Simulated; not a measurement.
# How the atoms sit in GaI₃

GaI₃ in the cubic space group Pm3̄m, a = 5.587 Å. Cell and atoms were relaxed with PBEsol.

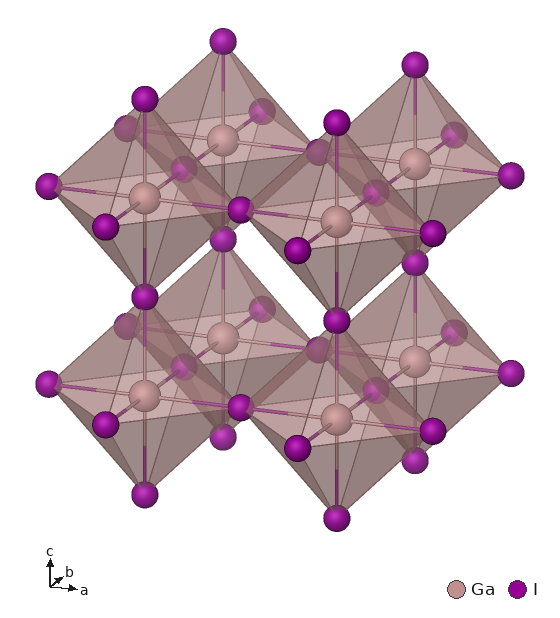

The Ga atoms sit inside the shaded polyhedra. Thin lines mark the conventional cell. Atoms beyond the cell are drawn where they complete the neighbours of those inside.

Each Ga has six I neighbours, 2.79 Å away, at the corners of a regular octahedron. The GaI₆ octahedra share corners with one another. Each I is bound to two Ga. The bonds link all atoms into one three-dimensional net.

With 1 formula unit in a cell of 174.4 Å³ the density is 4.29 g/cm³. This arrangement was built for the calculation; it isn't taken from a measured crystal.

Cost of the run (cell relaxation, PBEsol, GaI3, 4 atoms, k-mesh 8×8×8, cutoff 420 eV): 18 s of wall time on 4 threads of Arm Neoverse V2, shared host.
